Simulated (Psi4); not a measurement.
## Single-point calculation of SiHCl₃

- system: SiHCl₃
- method: CCSD/cc-pVDZ, RHF (Psi4 1.11)

The geometry comes from this level: GFN2-xTB.

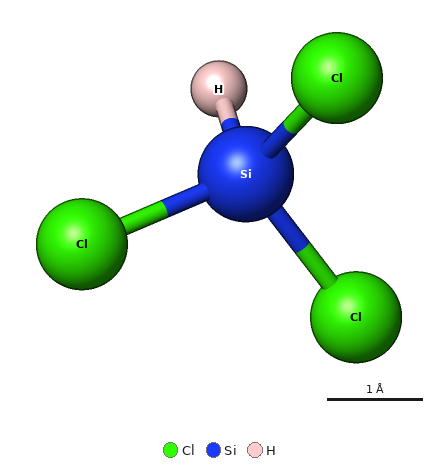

**Figure 1.** The input geometry (ball-and-stick view, seen at a tilt).

### Input file (calc.in)
```
memory 1.6 GB

molecule mol {
  0 1
  Cl     1.673560    -0.567090     0.885730
  Si    -0.079730    -0.011930     0.073790
  Cl     0.015610     1.916920    -0.485430
  Cl    -0.473560    -1.160600    -1.528280
  H     -1.135880    -0.177300     1.054190
  units angstrom
  symmetry c1
}

set globals {
  basis                     cc-pVDZ
  scf_type                  pk
  num_frozen_docc           20
  orbital_optimizer_package ooo
}

e = energy("ccsd")
print_variables()
```

Hardware: 1 thread of Intel Xeon (Sapphire Rapids), 16 GiB of memory available, shared host.

Command:
```bash
psi4 -i calc.in -o calc.out -n 1
```

### Output
```
Psi4 1.11 release

   => Loading Basis Set <=

    Name: CC-PVDZ
    Role: ORBITAL
    Keyword: BASIS

         ---------------------------------------------------------
                                   SCF
                              RHF Reference
                        1 Threads,   1525 MiB Core
         ---------------------------------------------------------

  ==> Geometry <==

    Molecular point group: c1
    Full point group: C1

    Geometry (in Angstrom), charge = 0, multiplicity = 1:

       Center              X                  Y                   Z               Mass
    ------------   -----------------  -----------------  -----------------  -----------------
         CL           1.381284732309    -0.612684474346     1.156974713892    34.968852682000
         SI          -0.372005267691    -0.057524474346     0.345034713892    27.976926534650
         CL          -0.276665267691     1.871325525654    -0.214185286108    34.968852682000
         CL          -0.765835267691    -1.206194474346    -1.257035286108    34.968852682000
         H           -1.428155267691    -0.222894474346     1.325434713892     1.007825032230

  Running in c1 symmetry.

  Rotational constants: A =      0.08331  B =      0.08323  C =      0.04465 [cm^-1]
  Rotational constants: A =   2497.60899  B =   2495.07634  C =   1338.71119 [MHz]
  Nuclear repulsion =  342.179792716687643

  Charge       = 0
  Multiplicity = 1
  Electrons    = 66
  Nalpha       = 33
  Nbeta        = 33

  ==> Algorithm <==

  SCF Algorithm Type is PK.
  DIIS enabled.
  MOM disabled.
  Fractional occupation disabled.
  Guess Type is SAD.
  Energy threshold   = 1.00e-08
  Density threshold  = 1.00e-08
  Integral threshold = 1.00e-12

  ==> Primary Basis <==

  Basis Set: CC-PVDZ
    Blend: CC-PVDZ
    Number of shells: 35
    Number of basis functions: 77
    Number of Cartesian functions: 81
    Spherical Harmonics?: true
    Max angular momentum: 2

  ==> Integral Setup <==

  Using in-core PK algorithm.
   Calculation information:
      Number of atoms:                   5
      Number of AO shells:              35
      Number of primitives:            205
      Number of atomic orbitals:        81
      Number of basis functions:        77

      Integral cutoff                 1.00e-12
      Number of threads:                 1

  Performing in-core PK
  Using 9021012 doubles for integral storage.
  We computed 190219 shell quartets total.
  Whereas there are 198765 unique shell quartets.

  ==> DiskJK: Disk-Based J/K Matrices <==

    J tasked:                  Yes
    K tasked:                  Yes
    wK tasked:                  No
    Memory [MiB]:             1144
    Schwarz Cutoff:          1E-12

  Minimum eigenvalue in the overlap matrix is 1.1532186974E-02.
  Reciprocal condition number of the overlap matrix is 3.1917600812E-03.
    Using symmetric orthogonalization.

  ==> Pre-Iterations <==

  SCF Guess: Superposition of Atomic Densities via on-the-fly atomic UHF (no occupation information).

   -------------------------
    Irrep   Nso     Nmo
   -------------------------
     A         77      77
   -------------------------
    Total      77      77
   -------------------------

  ==> Iterations <==

                        Total Energy        Delta E     RMS |[F,P]|

   @RHF iter SAD: -1668.17310160402235   -1.66817e+03   0.00000e+00
   @RHF iter   1: -1668.14110396593810   -1.66814e+03   2.84979e-03 ADIIS+DIIS
   @RHF iter   2: -1668.16839854538171   -2.72946e-02   1.29207e-03 ADIIS+DIIS
   @RHF iter   3: -1668.17456412133447   -6.16558e-03   2.51818e-04 ADIIS+DIIS
   @RHF iter   4: -1668.17496973064749   -4.05609e-04   5.46556e-05 ADIIS+DIIS
   @RHF iter   5: -1668.17499341284724   -2.36822e-05   1.44888e-05 DIIS
   @RHF iter   6: -1668.17499521199875   -1.79915e-06   4.23467e-06 DIIS
   @RHF iter   7: -1668.17499539028836   -1.78290e-07   9.01359e-07 DIIS
   @RHF iter   8: -1668.17499539591836   -5.63000e-09   3.25719e-07 DIIS
   @RHF iter   9: -1668.17499539634809   -4.29736e-10   9.66679e-08 DIIS
   @RHF iter  10: -1668.17499539641676   -6.86668e-11   2.07515e-08 DIIS
   @RHF iter  11: -1668.17499539641858   -1.81899e-12   6.91103e-09 Converged
  Energy and wave function converged.

  ==> Post-Iterations <==

    Orbital Energies [Eh]
    ---------------------

    Doubly Occupied:

       1A   -104.848588     2A   -104.848500     3A   -104.848482
       4A    -68.914883     5A    -10.578752     6A    -10.578676
       7A    -10.578656     8A     -8.045844     9A     -8.045769
      10A     -8.045749    11A     -8.043057    12A     -8.043048
      13A     -8.042980    14A     -8.042972    15A     -8.042961
      16A     -8.042953    17A     -6.255076    18A     -4.362093
      19A     -4.362092    20A     -4.360063    21A     -1.162678
      22A     -1.115654    23A     -1.115598    24A     -0.733972
      25A     -0.593393    26A     -0.585255    27A     -0.585200
      28A     -0.509718    29A     -0.509687    30A     -0.482289
      31A     -0.482231    32A     -0.474370    33A     -0.465977

    Virtual:

      34A      0.156985    35A      0.157085    36A      0.160607
      37A      0.207527    38A      0.357852    39A      0.393767
      40A      0.393809    41A      0.398038    42A      0.455902
      43A      0.455909    44A      0.524804    45A      0.524845
      46A      0.529222    47A      0.700451    48A      0.719914
      49A      0.719964    50A      0.789019    51A      0.789104
      52A      0.805651    53A      0.839327    54A      0.902662
      55A      0.902697    56A      0.912548    57A      0.949683
      58A      0.956950    59A      0.956987    60A      0.978859
      61A      0.978968    62A      0.988754    63A      1.019742
      64A      1.019944    65A      1.088742    66A      1.088888
      67A      1.103437    68A      1.108964    69A      1.247405
      70A      1.262623    71A      1.262817    72A      1.532350
      73A      1.532433    74A      1.565549    75A      1.762642
      76A      1.762662    77A      2.210354

    Final Occupation by Irrep:
              A
    DOCC [    33 ]
    NA   [    33 ]
    NB   [    33 ]

  @RHF Final Energy: -1668.17499539641517

   => Energetics <=

    Nuclear Repulsion Energy =            342.1797927166876434
    One-Electron Energy =               -2989.2151461304511031
    Two-Electron Energy =                 978.8603580173484033
    Total Energy =                      -1668.1749953964149427

Computation Completed

Properties will be evaluated at   0.000000,   0.000000,   0.000000 [a0]

Properties computed using the SCF density matrix

 Multipole Moments:

 ------------------------------------------------------------------------------------
     Multipole            Electronic (a.u.)      Nuclear  (a.u.)        Total (a.u.)
 ------------------------------------------------------------------------------------

 L = 1.  Multiply by 2.5417464519 to convert [e a0] to [Debye]
 Dipole X            :          1.3565412           -1.6570964           -0.3005553
 Dipole Y            :          0.2125810           -0.2582222           -0.0456412
 Dipole Z            :         -1.2595056            1.5377478            0.2782423
 Magnitude           :                                                    0.4121109

 ------------------------------------------------------------------------------------

	total time  =         14 seconds =       0.23 minutes
 MINTS: Wrapper to libmints.

   Calculation information:
      Number of threads:                 1
      Number of atoms:                   5
      Number of AO shells:              35
      Number of SO shells:              35
      Number of primitives:            205
      Number of atomic orbitals:        81
      Number of basis functions:        77

      Number of irreps:                  1
      Integral cutoff                 1.00e-12
      Number of functions per irrep: [  77 ]

 OEINTS: Overlap, kinetic, potential, dipole, and quadrupole integrals
         stored in file 35.

      Computing two-electron integrals...done
      Computed 4292678 non-zero two-electron integrals.
        Stored in file 33.

	Wfn Parameters:
	--------------------
	Wavefunction         = CCSD
	Number of irreps     = 1
	Number of MOs        = 77
	Number of active MOs = 57
	AO-Basis             = NONE
	Semicanonical        = false
	Reference            = RHF
	Print Level          = 1

	IRREP	# MOs	# FZDC	# DOCC	# SOCC	# VIRT	# FZVR
	-----	-----	------	------	------	------	------
	 A	   77	    20	    13	    0	    44	    0
	Transforming integrals...
	IWL integrals will be deleted.
	(OO|OO)...
	Presorting SO-basis two-electron integrals.
	Sorting File: SO Ints (nn|nn) nbuckets = 1
	Constructing frozen core operators
	Starting first half-transformation.
	Sorting half-transformed integrals.
	First half integral transformation complete.
	Starting second half-transformation.
	Two-electron integral transformation complete.
	(OO|OV)...
	Starting second half-transformation.
	Two-electron integral transformation complete.
	(OO|VV)...
	Starting second half-transformation.
	Two-electron integral transformation complete.
	(OV|OO)...
	Starting first half-transformation.
	Sorting half-transformed integrals.
	First half integral transformation complete.
	Starting second half-transformation.
	Two-electron integral transformation complete.
	(OV|OV)...
	Starting second half-transformation.
	Two-electron integral transformation complete.
	(OV|VV)...
	Starting second half-transformation.
	Two-electron integral transformation complete.
	(VV|OO)...
	Starting first half-transformation.
	Sorting half-transformed integrals.
	First half integral transformation complete.
	Starting second half-transformation.
	Two-electron integral transformation complete.
	(VV|OV)...
	Starting second half-transformation.
	Two-electron integral transformation complete.
	(VV|VV)...
	Starting second half-transformation.
	Two-electron integral transformation complete.
	Frozen core energy     =  -1910.40550624876346

	Size of irrep 0 of <ab|cd> integrals:      3.748 (MW) /     29.985 (MB)
	Total:                                     3.748 (MW) /     29.985 (MB)

	Size of irrep 0 of <ia|bc> integrals:      1.107 (MW) /      8.859 (MB)
	Total:                                     1.107 (MW) /      8.859 (MB)

	Size of irrep 0 of tijab amplitudes:       0.327 (MW) /      2.617 (MB)
	Total:                                     0.327 (MW) /      2.617 (MB)

	Nuclear Rep. energy          =    342.17979271668764
	SCF energy                   =  -1668.17499539641517
	One-electron energy          =   -182.26651857631498
	Two-electron energy          =     82.31723671197530
	Reference energy             =  -1668.17499539641540

	total time  =          1 seconds =       0.02 minutes
            **************************
            *                        *
            *        CCENERGY        *
            *                        *
            **************************

    Nuclear Rep. energy (wfn)     =  342.179792716687643
    SCF energy          (wfn)     = -1668.174995396415170
    Reference energy    (file100) = -1668.174995396415397

    Input parameters:
    -----------------
    Wave function   =     CCSD
    Reference wfn   =     RHF
    Brueckner       =     No
    Memory (Mbytes) =     1600.0
    Maxiter         =     50
    R_Convergence   =     1.0e-07
    E_Convergence   =     1.0e-06
    Restart         =     Yes
    DIIS            =     Yes
    AO Basis        =     NONE
    ABCD            =     NEW
    Cache Level     =     2
    Cache Type      =     LOW
    Print Level     =     1
    Num. of threads =     1
    # Amps to Print =     10
    Print MP2 Amps? =     No
    Analyze T2 Amps =     No
    Print Pair Ener =     No
    Local CC        =     No
    SCS-MP2         =     False
    SCSN-MP2        =     False
    SCS-CCSD        =     False

MP2 correlation energy -0.4928582662881645
                Solving CC Amplitude Equations
                ------------------------------
  Iter             Energy              RMS        T1Diag      D1Diag    New D1Diag    D2Diag
  ----     ---------------------    ---------   ----------  ----------  ----------   --------
     0        -0.492858266288164    0.000e+00    0.000000    0.000000    0.000000    0.117967
     1        -0.523261009550232    5.971e-02    0.006345    0.016155    0.016155    0.128558
     2        -0.533019762249801    1.746e-02    0.007153    0.017520    0.017520    0.135416
     3        -0.534275249762897    5.940e-03    0.008074    0.020205    0.020205    0.137006
     4        -0.534264300723084    1.264e-03    0.008291    0.020897    0.020897    0.137174
     5        -0.534255637207804    3.685e-04    0.008350    0.021111    0.021111    0.137170
     6        -0.534252109296592    1.108e-04    0.008366    0.021171    0.021171    0.137164
     7        -0.534252059790495    3.396e-05    0.008368    0.021183    0.021183    0.137164
     8        -0.534252386250986    8.759e-06    0.008369    0.021185    0.021185    0.137165
     9        -0.534252299963066    2.506e-06    0.008369    0.021184    0.021184    0.137165
    10        -0.534252280707934    7.269e-07    0.008369    0.021184    0.021184    0.137165
    11        -0.534252298691227    1.787e-07    0.008369    0.021184    0.021184    0.137165
    12        -0.534252305118915    6.095e-08    0.008369    0.021184    0.021184    0.137165

    Iterations converged.

    Largest TIA Amplitudes:
              6   0         0.0143196484
              5   1         0.0142979195
             10   0         0.0122643322
              9   1         0.0122576876
              3   2        -0.0113369130
              4   3        -0.0105716580
              4   2        -0.0101332914
             11   3         0.0084071514
             11   2         0.0062420155
              6  11        -0.0060234434

    Largest TIjAb Amplitudes:
      4   4   3   3        -0.0229310280
     11  11   3   3        -0.0222913984
      3   3   2   2        -0.0182813638
      4   4   2   2        -0.0179896836
      5   5   5   5        -0.0172149448
      6   6   6   6        -0.0172084856
      5   5   1   1        -0.0158999625
      6   6   0   0        -0.0158465825
      4   4   7   7        -0.0157787055
      6   6   2   2        -0.0153493489

    SCF energy       (wfn)                    = -1668.174995396415170
    Reference energy (file100)                = -1668.174995396415397

    Opposite-spin MP2 correlation energy      =   -0.360735792842763
    Same-spin MP2 correlation energy          =   -0.132122473445402
    Singles MP2 correlation energy            =   -0.000000000000000
    MP2 correlation energy                    =   -0.492858266288164
      * MP2 total energy                      = -1668.667853662703465

    Opposite-spin CCSD correlation energy     =   -0.408404952575080
    Same-spin CCSD correlation energy         =   -0.125847352543835
    Singles CCSD correlation energy           =    0.000000000000000
    CCSD correlation energy                   =   -0.534252305118915
      * CCSD total energy                     = -1668.709247701534423

  Variable Map:
  ----------------------------------------------------------------------------
  "CC D1 DIAGNOSTIC"                      =>       0.021184209461
  "CC D2 DIAGNOSTIC"                      =>       0.137164866482
  "CC NEW D1 DIAGNOSTIC"                  =>       0.021184209461
  "CC T1 DIAGNOSTIC"                      =>       0.008368724262
  "CCSD CORRELATION ENERGY"               =>      -0.534252305119
  "CCSD DOUBLES ENERGY"                   =>      -0.534252305119
  "CCSD ITERATIONS"                       =>      12.000000000000
  "CCSD OPPOSITE-SPIN CORRELATION ENERGY" =>      -0.408404952575
  "CCSD SAME-SPIN CORRELATION ENERGY"     =>      -0.125847352544
  "CCSD SINGLES ENERGY"                   =>       0.000000000000
  "CCSD TOTAL ENERGY"                     =>   -1668.709247701534
  "CURRENT CORRELATION ENERGY"            =>      -0.534252305119
  "CURRENT ENERGY"                        =>   -1668.709247701534
  "CURRENT REFERENCE ENERGY"              =>   -1668.174995396415
  "HF KINETIC ENERGY"                     =>    1668.591106690939
  "HF POTENTIAL ENERGY"                   =>   -3336.766102087354
  "HF TOTAL ENERGY"                       =>   -1668.174995396415
  "HF VIRIAL RATIO"                       =>       1.999750621172
  "MP2 CORRELATION ENERGY"                =>      -0.492858266288
  "MP2 DOUBLES ENERGY"                    =>      -0.492858266288
  "MP2 OPPOSITE-SPIN CORRELATION ENERGY"  =>      -0.360735792843
  "MP2 SAME-SPIN CORRELATION ENERGY"      =>      -0.132122473445
  "MP2 SINGLES ENERGY"                    =>      -0.000000000000
  "MP2 TOTAL ENERGY"                      =>   -1668.667853662703
  "NUCLEAR REPULSION ENERGY"              =>     342.179792716688
  "ONE-ELECTRON ENERGY"                   =>   -2989.215146130451
  "SCF ITERATION ENERGY"                  =>   -1668.174995396415
  "SCF ITERATIONS"                        =>      11.000000000000
  "SCF TOTAL ENERGY"                      =>   -1668.174995396415
  "TWO-ELECTRON ENERGY"                   =>     978.860358017348

  Array Variable Map:
  ----------------------------------------------------------------------------
  "CURRENT DIPOLE"                        =>      -0.300555274377 ... 0.278242280254 1 by 3
  "SCF DIPOLE"                            =>      -0.300555274377 ... 0.278242280254 1 by 3
  "SCF TOTAL ENERGIES"                    =>   -1668.174995396415 ... -1668.174995396415 1 by 1

    Psi4 run time: 0:00:33.26
```

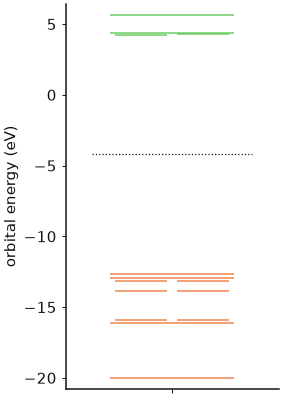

**Figure 2.** Orbital energies near the frontier (SCF reference); the dotted line parts filled from empty levels, and levels within 0.02 eV of each other stand side by side. Highest filled −12.68 eV, lowest empty 4.27 eV, 16.95 eV apart.

### Summary

```tsv
quantity	value
outcome	converged
total energy	−1668.709248 hartree
SCF energy	−1668.174995 hartree
MP2 energy	−1668.667854 hartree
CCSD energy	−1668.709248 hartree
correlation energy	−0.534252 hartree
basis functions	77
T1 diagnostic	0.008
HOMO of the SCF reference	−12.68 eV
LUMO of the SCF reference	4.27 eV
wall time	34 s
peak memory	0.36 GiB
```
